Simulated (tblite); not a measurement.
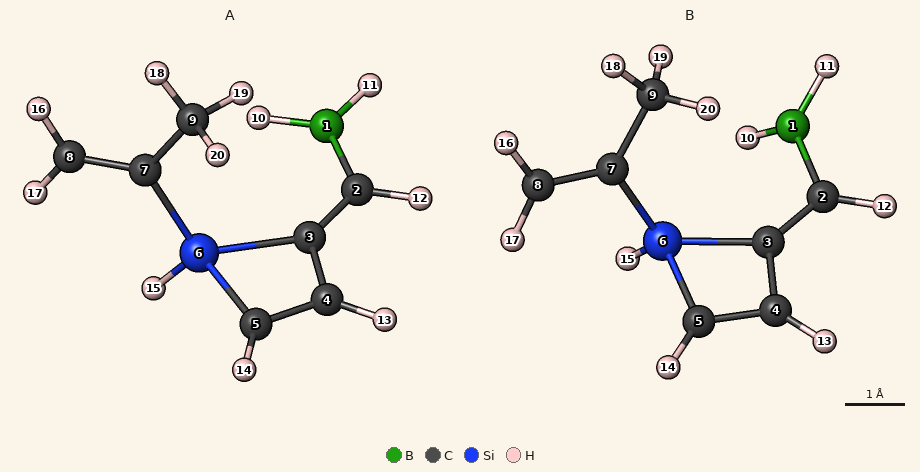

Two geometries of C$_{7}$H$_{11}$BSi, drawn at one scale. One is the start of a relaxation, the other its converged end. A ball-and-stick model, seen at a tilt.

Level of theory: tblite 0.8.0, GFN2-xTB geometry optimisation, gas phase. 

Q: Which of the two is the end point?

A: Structure A is the relaxed one. Over 162 geometry steps the energy falls by 94.7 kJ/mol. The atom that moves furthest after the best rigid fit is H17 (1.28 Å). By element the largest moves are H 1.28 Å, C 0.79 Å, B 0.29 Å, Si 0.27 Å. Among the contacts that change: C3–Si6 1.799 → 1.915 Å, Si6–C7 1.821 → 1.886 Å, B1–C2 1.589 → 1.528 Å, C9–H18 1.132 → 1.088 Å. Among the angles between lasting bonds that change: C3–C4–C5 95.0° → 104.0°, C3–C2–H12 123.8° → 116.5°, Si6–C5–H14 132.0° → 138.9°. Among other motions, torsion angles change about Si6–C7 by about 50°, B1–C2 by about 45°. The run took 1.6 s on 1 thread of AMD EPYC 7B13, with other jobs on the host.
